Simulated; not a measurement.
# F on Hf(0001): change of the work function, part 2 of 4

Wanted: Δφ(θ) for F/Hf(0001), starting from the fcc site.

Plane-wave DFT, PBE, built-in PAW.

So far, work function, upper face (eV): step 2 (the clean slab) 4.33.

**3. The covered slab, k-mesh 4×4×1, coverage 0.111 ML**

System of this step: F/Hf(0001). The cell holds 37 atoms: 36 Hf and 1 F. Its edges and angles: a = 9.600 Å, b = 9.600 Å, c = 27.066 Å, α = 90.0°, β = 90.0°, γ = 60.0°. Vacuum lies along c.

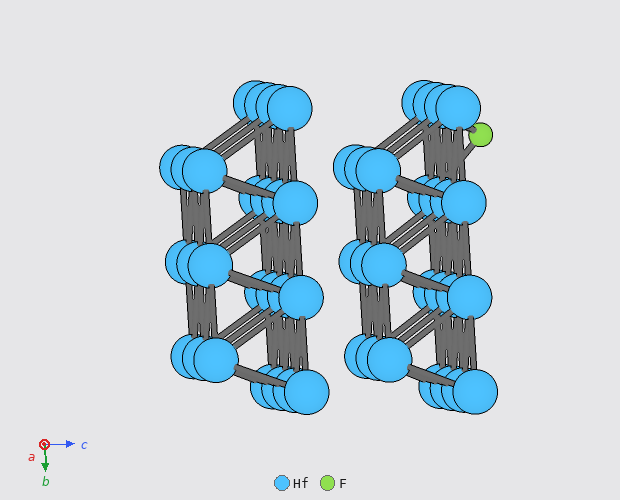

The cell of this step (hafnium blue, fluorine green). Some periodic images of atoms are drawn too.

The clean slab as it ended is repeated in the plane and the adsorbate is set on one face; the cell's size fixes the coverage, and the k-mesh shrinks with it to keep the sampling density about even. Adsorbate and upper layers relax, since the dipole depends on the height.

input.yaml reads:

```yaml
crystal:
  lattice:
    - [9.6, 0.0, 0.0]
    - [4.8, 8.3138438763, 0.0]
    - [0.0, 0.0, 27.0657541454]
  atoms:
    - { symbol: Hf, position: [0.2222222222, 0.2222222222, 0.3325235259] }
    - { symbol: Hf, position: [0.0, 0.0, 0.4260439202] }
    - { symbol: Hf, position: [0.2222222222, 0.2222222222, 0.5235696736] }
    - { symbol: Hf, position: [0.0, 0.0, 0.6114818104] }
    - { symbol: Hf, position: [0.2222222222, 0.5555555556, 0.3325235259] }
    - { symbol: Hf, position: [0.0, 0.3333333333, 0.4260439202] }
    - { symbol: Hf, position: [0.2222222222, 0.5555555556, 0.5235696736] }
    - { symbol: Hf, position: [0.0, 0.3333333333, 0.6114818104] }
    - { symbol: Hf, position: [0.2222222222, 0.8888888889, 0.3325235259] }
    - { symbol: Hf, position: [0.0, 0.6666666667, 0.4260439202] }
    - { symbol: Hf, position: [0.2222222222, 0.8888888889, 0.5235696736] }
    - { symbol: Hf, position: [0.0, 0.6666666667, 0.6114818104] }
    - { symbol: Hf, position: [0.5555555556, 0.2222222222, 0.3325235259] }
    - { symbol: Hf, position: [0.3333333333, 0.0, 0.4260439202] }
    - { symbol: Hf, position: [0.5555555556, 0.2222222222, 0.5235696736] }
    - { symbol: Hf, position: [0.3333333333, 0.0, 0.6114818104] }
    - { symbol: Hf, position: [0.5555555556, 0.5555555556, 0.3325235259] }
    - { symbol: Hf, position: [0.3333333333, 0.3333333333, 0.4260439202] }
    - { symbol: Hf, position: [0.5555555556, 0.5555555556, 0.5235696736] }
    - { symbol: Hf, position: [0.3333333333, 0.3333333333, 0.6114818104] }
    - { symbol: Hf, position: [0.5555555556, 0.8888888889, 0.3325235259] }
    - { symbol: Hf, position: [0.3333333333, 0.6666666667, 0.4260439202] }
    - { symbol: Hf, position: [0.5555555556, 0.8888888889, 0.5235696736] }
    - { symbol: Hf, position: [0.3333333333, 0.6666666667, 0.6114818104] }
    - { symbol: Hf, position: [0.8888888889, 0.2222222222, 0.3325235259] }
    - { symbol: Hf, position: [0.6666666667, 0.0, 0.4260439202] }
    - { symbol: Hf, position: [0.8888888889, 0.2222222222, 0.5235696736] }
    - { symbol: Hf, position: [0.6666666667, 0.0, 0.6114818104] }
    - { symbol: Hf, position: [0.8888888889, 0.5555555556, 0.3325235259] }
    - { symbol: Hf, position: [0.6666666667, 0.3333333333, 0.4260439202] }
    - { symbol: Hf, position: [0.8888888889, 0.5555555556, 0.5235696736] }
    - { symbol: Hf, position: [0.6666666667, 0.3333333333, 0.6114818104] }
    - { symbol: Hf, position: [0.8888888889, 0.8888888889, 0.3325235259] }
    - { symbol: Hf, position: [0.6666666667, 0.6666666667, 0.4260439202] }
    - { symbol: Hf, position: [0.8888888889, 0.8888888889, 0.5235696736] }
    - { symbol: Hf, position: [0.6666666667, 0.6666666667, 0.6114818104] }
    - { symbol: F, position: [0.1111111111, 0.1111111111, 0.6674764741] }
kpoints:
  mp_grid: { grid: [4, 4, 1] }
hamiltonian:
  xc: pbe
scf:
  occupations: { method: fermi_dirac, width: 0.1 }
  convergence: { dr2_threshold: 1.0e-08 }
efield:
  axis: 3
  dipole_correction: true
  ramp_position: 0.97
  ramp_width: 0.06
relax:
  f_tol: 0.02
  max_steps: 60
  constraints:
    - { sites: [0, 1, 4, 5, 8, 9, 12, 13, 16, 17, 20, 21, 24, 25, 28, 29, 32, 33] }
output:
  write_potential: true
  write_density: true
  volumetric_format: npy
```

Started as:

```sh
> dft run input.yaml --threads 4 --pin off --max-ram 16384MiB --backend cpu --events-out ev --progress --plain --runs-dir out
```

Numbers of over 12 decimals in the logs are rounded to 6 here.

What it wrote:

```text
[...]
Crystal: 37 atoms, lattice volume = 2160.196 Å³
Basis set: ecut = 420 eV, 42061 PW (Γ), exchange–correlation on 144×144×384 points (8 copies of the dense FFT grid, shifted against one another)
Bands: 566, of which v1, the nominal top of the filled ones, is band 472 counted from 1 (471 counted from 0)
Symmetry: 6 space group operations
[...]
k-points: 4 of 16 (time reversal used)
[...]
SCF iter   1: F=—  HF=-566763.095306 eV  |F-HF|=—  |Δ(HF+E_count)|=         —  Δρ=6.10e-3  dr2=1.65e1  ethr=1.77e-3  p=-0.000 e·Å  D=-6.79e-6 V/Å  ΔV_dip=0.00 eV  dr2_dipole=4.05e-1  V_vac-E_F(+/−)=4.44/4.44 eV  ⟨swp⟩=6.0  Hψ=8098  notcnv=0  defer=44
[...]
SCF iter  12: F=-566762.702697 eV  HF=-566762.702697 eV  |F-HF|=1.47e-8  |Δ(HF+E_count)|=   1.21e-8  Δρ=2.25e-7  dr2=4.64e-9  ethr=1.06e-12  p=0.035 e·Å  D=2.97e-3 V/Å  ΔV_dip=-0.08 eV  dr2_dipole=4.35e-10  V_vac-E_F(+/−)=4.30/4.38 eV  ⟨swp⟩=10.8  Hψ=21853  notcnv=0
SCF 1 converged in 12 iterations: F = -566762.702697 eV  dr2 = 4.64e-9
[...]
relax step   1: F+E_penalty+E_count = -566762.70269697 eV  Δ(F+E_penalty+E_count) = +0.000e0 eV  max|allowed force component| = 1.415e0 eV/Å  Δτ_max = 0.0000 Å  (12 SCF iters, accepted)
[...]
SCF iter  11: F=-566762.914787 eV  HF=-566762.914787 eV  |F-HF|=1.26e-8  |Δ(HF+E_count)|=   2.69e-8  Δρ=2.70e-7  dr2=1.82e-9  ethr=1.06e-12  p=0.074 e·Å  D=6.24e-3 V/Å  ΔV_dip=-0.17 eV  dr2_dipole=2.06e-10  V_vac-E_F(+/−)=4.21/4.38 eV  ⟨swp⟩=11.5  Hψ=19854  notcnv=0
SCF 2 converged in 11 iterations: F = -566762.914787 eV  dr2 = 1.82e-9
[...]
relax step   2: F+E_penalty+E_count = -566762.91478707 eV  Δ(F+E_penalty+E_count) = -2.121e-1 eV  max|allowed force component| = 4.610e-1 eV/Å  Δτ_max = 0.1947 Å  (11 SCF iters, accepted)
SCF iter   1: F=—  HF=-566762.978103 eV  |F-HF|=—  |Δ(HF+E_count)|=         —  Δρ=1.64e-3  dr2=5.00e-1  ethr=2.09e-4  p=0.074 e·Å  D=6.24e-3 V/Å  ΔV_dip=-0.17 eV  dr2_dipole=1.21e-1  V_vac-E_F(+/−)=4.21/4.37 eV  ⟨swp⟩=6.0  Hψ=5953  notcnv=0  defer=57
[...]
SCF iter  10: F=-566762.947537 eV  HF=-566762.947537 eV  |F-HF|=1.35e-8  |Δ(HF+E_count)|=   4.40e-8  Δρ=4.07e-7  dr2=8.69e-9  ethr=1.06e-12  p=0.089 e·Å  D=7.47e-3 V/Å  ΔV_dip=-0.20 eV  dr2_dipole=4.73e-10  V_vac-E_F(+/−)=4.18/4.38 eV  ⟨swp⟩=12.2  Hψ=22297  notcnv=0
SCF 3 converged in 10 iterations: F = -566762.947537 eV  dr2 = 8.69e-9
relax step   3: F+E_penalty+E_count = -566762.94753735 eV  Δ(F+E_penalty+E_count) = -3.275e-2 eV  max|allowed force component| = 2.699e-1 eV/Å  Δτ_max = 0.0807 Å  (10 SCF iters, accepted)
[...]
relax step   4: F+E_penalty+E_count = -566762.95650666 eV  Δ(F+E_penalty+E_count) = -8.969e-3 eV  max|allowed force component| = 3.216e-2 eV/Å  Δτ_max = 0.0215 Å  (9 SCF iters, accepted)
SCF iter   1: F=—  HF=-566762.957075 eV  |F-HF|=—  |Δ(HF+E_count)|=         —  Δρ=2.40e-4  dr2=6.10e-3  ethr=6.06e-6  p=0.084 e·Å  D=7.00e-3 V/Å  ΔV_dip=-0.19 eV  dr2_dipole=8.49e-6  V_vac-E_F(+/−)=4.19/4.38 eV  ⟨swp⟩=4.0  Hψ=4056  notcnv=0  defer=72
[...]
SCF iter   8: F=-566762.956792 eV  HF=-566762.956792 eV  |F-HF|=1.58e-8  |Δ(HF+E_count)|=   7.02e-8  Δρ=2.91e-7  dr2=1.90e-9  ethr=1.06e-12  p=0.083 e·Å  D=6.97e-3 V/Å  ΔV_dip=-0.19 eV  dr2_dipole=8.58e-11  V_vac-E_F(+/−)=4.19/4.38 eV  ⟨swp⟩=11.2  Hψ=20544  notcnv=0
SCF 5 converged in 8 iterations: F = -566762.956792 eV  dr2 = 1.90e-9
relax step   5: F+E_penalty+E_count = -566762.95679216 eV  Δ(F+E_penalty+E_count) = -2.855e-4 eV  max|allowed force component| = 1.900e-2 eV/Å  Δτ_max = 0.0099 Å  (8 SCF iters, accepted)
NSCF: frozen V_eff on 4 k-points
[...]
SCF converged after 8 iterations
Free energy (F): -566762.956792 eV
[...]
Internal energy: -566761.228970 eV  (E = F + TS)
E sigma→0 (E₀):  -566762.092881 eV
Entropy (-TS):   -1.727822 eV (-46.698 meV/atom)
Fermi energy:    4.884800 eV
Dipole field:    D = 0.006962 V/Å  (p = 0.083112 e·Å, saw-weighted, corrected)
Work function:   Φ+ = 4.1897 eV   Φ− = 4.3781 eV
[...]
--- Forces (eV/Å), atoms counted from 1 ---
  atom   1  Hf     0.00806194     0.00465456     0.66834112
  atom   2  Hf    -0.00760322    -0.00438972    -0.56759329
  atom   3  Hf     0.00673503     0.00388847    -0.00469688
  atom   4  Hf    -0.00874069    -0.00504644    -0.00093245
  atom   5  Hf     0.00056336    -0.00032526     0.66104984
  atom   6  Hf    -0.00000000     0.00877944    -0.56759329
  atom   7  Hf    -0.00161117     0.00093021    -0.00042882
  atom   8  Hf     0.00000000     0.01009288    -0.00093245
  atom   9  Hf     0.00000000    -0.00930913     0.66834112
  atom  10  Hf     0.00020872    -0.00012050    -0.75138795
  atom  11  Hf    -0.00000000    -0.00777695    -0.00469688
  atom  12  Hf    -0.00237716     0.00137245    -0.00304509
  atom  13  Hf     0.00000000     0.00065051     0.66104984
  atom  14  Hf     0.00760322    -0.00438972    -0.56759329
  atom  15  Hf     0.00000000    -0.00186042    -0.00042882
  atom  16  Hf     0.00874069    -0.00504644    -0.00093245
  atom  17  Hf    -0.00056336    -0.00032526     0.66104984
  atom  18  Hf    -0.04330697    -0.02500329    -0.65700320
  atom  19  Hf     0.00161117     0.00093021    -0.00042882
  atom  20  Hf    -0.00125394    -0.00072396     0.00527190
  atom  21  Hf    -0.00415394     0.00239828     0.64695688
  atom  22  Hf    -0.00000000     0.05000658    -0.65700320
  atom  23  Hf    -0.01645291     0.00949909     0.00789489
  atom  24  Hf     0.00000000     0.00144793     0.00527190
  atom  25  Hf    -0.00806194     0.00465456     0.66834112
  atom  26  Hf    -0.00000000     0.00024101    -0.75138795
  atom  27  Hf    -0.00673503     0.00388847    -0.00469688
  atom  28  Hf     0.00000000    -0.00274490    -0.00304509
  atom  29  Hf     0.00000000    -0.00479656     0.64695688
  atom  30  Hf     0.04330697    -0.02500329    -0.65700320
  atom  31  Hf     0.00000000    -0.01899819     0.00789489
  atom  32  Hf     0.00125394    -0.00072396     0.00527190
  atom  33  Hf     0.00415394     0.00239828     0.64695688
  atom  34  Hf    -0.00020872    -0.00012050    -0.75138795
  atom  35  Hf     0.01645291     0.00949909     0.00789489
  atom  36  Hf     0.00237716     0.00137245    -0.00304509
  atom  37  F      0.00000000     0.00000000    -0.01326959
  max |Σ_I F_I| component: 1.13e-5 eV/Å
--- Band table (eV) ---
  k-point 0: bands = [... 468 lower, 4.8625, 4.8625, 4.8652, 4.9130, 4.9400, 4.9400, 4.9461, 4.9461, ... 90 higher]
  k-point 1: bands = [... 468 lower, 4.8358, 4.8536, 4.8626, 4.8663, 4.8852, 4.9279, 4.9650, 4.9983, ... 90 higher]
  k-point 2: bands = [... 468 lower, 4.7428, 4.7812, 4.8382, 4.8858, 4.8969, 4.9201, 4.9619, 5.0570, ... 90 higher]
  k-point 3: bands = [... 468 lower, 4.7977, 4.8347, 4.8589, 4.9040, 4.9235, 4.9570, 4.9804, 5.0215, ... 90 higher]
--- Relaxed structure (5 steps of the walk, 5 accepted, 0 SCFs on fresh bases) ---
  F+E_penalty+E_count = -566762.95679216 eV   max|allowed force component| = 1.900e-2 eV/Å
  atoms:
    - { symbol: Hf, position: [0.222222, 0.222222, 0.332524] }
    - { symbol: Hf, position: [1.1111101403313757e-11, 1.1111101403313758e-11, 0.426044] }
    - { symbol: Hf, position: [0.221121, 0.221121, 0.524963] }
    - { symbol: Hf, position: [-0.00282336, -0.00282336, 0.613105] }
    - { symbol: Hf, position: [0.222222, 0.555556, 0.332524] }
    - { symbol: Hf, position: [1.1111084274872951e-11, 0.333333, 0.426044] }
    - { symbol: Hf, position: [0.221718, 0.555807, 0.522750] }
    - { symbol: Hf, position: [-0.00282336, 0.338980, 0.613105] }
    - { symbol: Hf, position: [0.222222, 0.888889, 0.332524] }
    - { symbol: Hf, position: [-2.2222224060897133e-11, 0.666667, 0.426044] }
    - { symbol: Hf, position: [0.221121, 0.891092, 0.524963] }
    - { symbol: Hf, position: [0.00133998, 0.665997, 0.610979] }
    - { symbol: Hf, position: [0.555556, 0.222222, 0.332524] }
    - { symbol: Hf, position: [0.333333, 1.1111101403313758e-11, 0.426044] }
    - { symbol: Hf, position: [0.555807, 0.221718, 0.522750] }
    - { symbol: Hf, position: [0.338980, -0.00282336, 0.613105] }
    - { symbol: Hf, position: [0.555556, 0.555556, 0.332524] }
    - { symbol: Hf, position: [0.333333, 0.333333, 0.426044] }
    - { symbol: Hf, position: [0.555807, 0.555807, 0.522750] }
    - { symbol: Hf, position: [0.335353, 0.335353, 0.610826] }
    - { symbol: Hf, position: [0.555556, 0.888889, 0.332524] }
    - { symbol: Hf, position: [0.333333, 0.666667, 0.426044] }
    - { symbol: Hf, position: [0.556126, 0.888604, 0.523134] }
    - { symbol: Hf, position: [0.335353, 0.662627, 0.610826] }
    - { symbol: Hf, position: [0.888889, 0.222222, 0.332524] }
    - { symbol: Hf, position: [0.666667, -2.2222234688031946e-11, 0.426044] }
    - { symbol: Hf, position: [0.891092, 0.221121, 0.524963] }
    - { symbol: Hf, position: [0.665997, 0.00133998, 0.610979] }
    - { symbol: Hf, position: [0.888889, 0.555556, 0.332524] }
    - { symbol: Hf, position: [0.666667, 0.333333, 0.426044] }
    - { symbol: Hf, position: [0.888604, 0.556126, 0.523134] }
    - { symbol: Hf, position: [0.662627, 0.335353, 0.610826] }
    - { symbol: Hf, position: [0.888889, 0.888889, 0.332524] }
    - { symbol: Hf, position: [0.666667, 0.666667, 0.426044] }
    - { symbol: Hf, position: [0.888604, 0.888604, 0.523134] }
    - { symbol: Hf, position: [0.665997, 0.665997, 0.610979] }
    - { symbol: F, position: [0.111111, 0.111111, 0.658456] }
```

It took 28 min on 4 threads of Arm Neoverse V1, shared host; peak memory 10 GiB.

This run has no spin polarisation although its electron count is odd.

Relaxation path:

```csv
step,energy less that of the first step (eV),largest force component (eV/Å)
1,0.0000,1.4154
2,-0.2121,0.4610
3,-0.2448,0.2699
4,-0.2538,0.0322
5,-0.2541,0.0190
```

The run keeps the 6 symmetry operations that it works with, so distortions that break them were not tested.

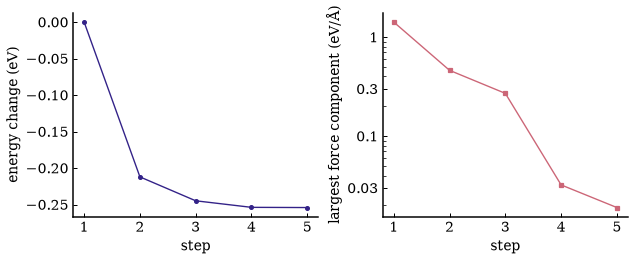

Energy and largest force along the relaxation.

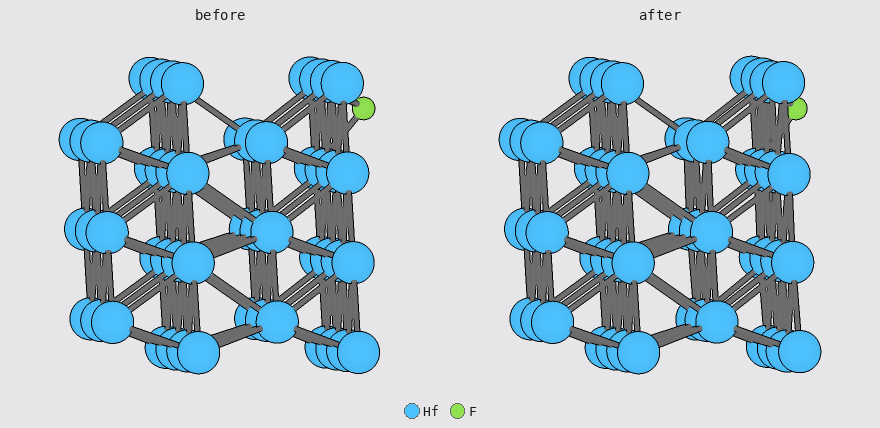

Before and after, at one scale.

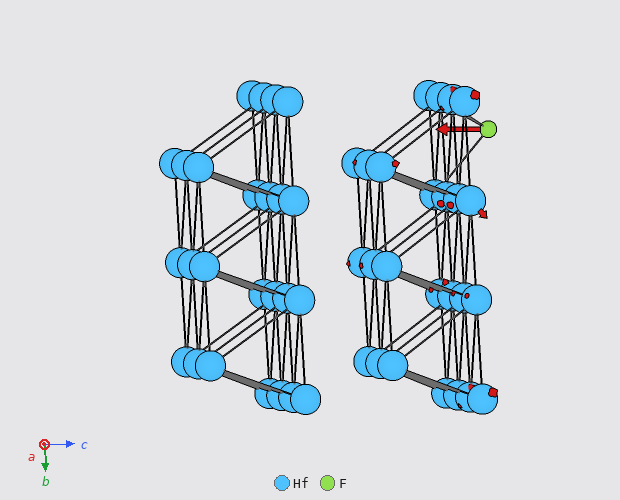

Displacements in the relaxation, exaggerated; the longest in the cell stands for 0.24 Å. Some periodic images of atoms are drawn too.

The atoms that moved most (Å):

```csv
atom,dx,dy,dz,length
F37,0.000,0.000,-0.244,0.244
Hf4,-0.041,-0.023,0.044,0.064
Hf16,0.041,-0.023,0.044,0.064
Hf8,0.000,0.047,0.044,0.064
Hf11,0.000,0.018,0.038,0.042
Hf3,-0.016,-0.009,0.038,0.042
Hf27,0.016,-0.009,0.038,0.042
Hf24,0.000,-0.034,-0.018,0.038
```

Final coordinates:

```xyz
37
Lattice="9.6000 0.0000 0.0000 4.8000 8.3138 0.0000 0.0000 0.0000 27.0658" Properties=species:S:1:pos:R:3
Hf    3.2000    1.8475    9.0000
Hf    0.0000    0.0000   11.5312
Hf    3.1841    1.8384   14.2085
Hf   -0.0407   -0.0235   16.5941
Hf    4.8000    4.6188    9.0000
Hf    1.6000    2.7713   11.5312
Hf    4.7964    4.6209   14.1486
Hf    1.6000    2.8182   16.5941
Hf    6.4000    7.3901    9.0000
Hf    3.2000    5.5426   11.5312
Hf    6.4000    7.4084   14.2085
Hf    3.2096    5.5370   16.5366
Hf    6.4000    1.8475    9.0000
Hf    3.2000    0.0000   11.5312
Hf    6.4000    1.8433   14.1486
Hf    3.2407   -0.0235   16.5941
Hf    8.0000    4.6188    9.0000
Hf    4.8000    2.7713   11.5312
Hf    8.0036    4.6209   14.1486
Hf    4.8291    2.7881   16.5325
Hf    9.6000    7.3901    9.0000
Hf    6.4000    5.5426   11.5312
Hf    9.6041    7.3877   14.1590
Hf    6.4000    5.5090   16.5325
Hf    9.6000    1.8475    9.0000
Hf    6.4000    0.0000   11.5312
Hf    9.6159    1.8384   14.2085
Hf    6.4000    0.0111   16.5366
Hf   11.2000    4.6188    9.0000
Hf    8.0000    2.7713   11.5312
Hf   11.2000    4.6235   14.1590
Hf    7.9709    2.7881   16.5325
Hf   12.8000    7.3901    9.0000
Hf    9.6000    5.5426   11.5312
Hf   12.7959    7.3877   14.1590
Hf    9.5904    5.5370   16.5366
F     1.6000    0.9238   17.8216
```

Numbers from this step:

```yaml
energy_at_zero_smearing: -566762.0929 eV
work_function_upper_face: 4.190 eV
work_function_lower_face: 4.378 eV
dipole_along_the_normal: 0.08311 e·Å
step_between_the_vacuum_levels: -0.1884 eV
```

Running mean over 2.5312 Å of the planar mean; the ramp of the sawtooth is left out. The electron's electrostatic potential energy less the Fermi level by z:

```csv
z (Å),electron's electrostatic potential energy less the Fermi level (eV)
4,4.38
6,4.12
8,-4.05
10,-7.30
12,-7.07
14,-7.22
16,-7.98
18,-1.34
20,4.10
22,4.19
```

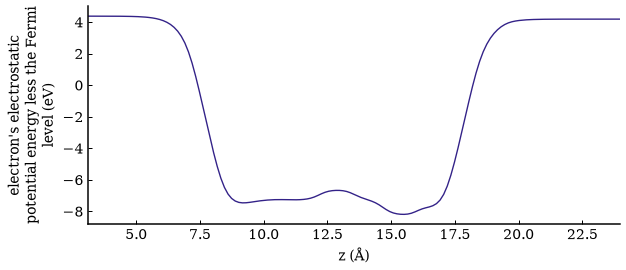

Electron's electrostatic potential energy less the Fermi level against z.

The relaxation took 5 steps and lowered the energy by 0.25 eV; the largest force on the free atoms ends at 0.019 eV/Å.

The covered face has 4.19 eV, -0.14 eV against the clean one; the bare back face has moved by -0.00 eV, a measure of how thin the slab is.

(Part 2 of 4 ends here.)

[Logs are printed without paths, hosts, clocks, repeated set-up lines and the standing remarks that a program may print on its own settings, such as how far it seeks lower states.]

[Hosts, paths, dates, database ids (printed as entryN), source tags and the programs' standing remarks are cut or masked in the printed files.]

[Maps of the electrostatic potential energy from the program leave out the sawtooth potential of an applied field or a dipole correction, so their vacuum need not be flat; planar profiles and work functions include it.]
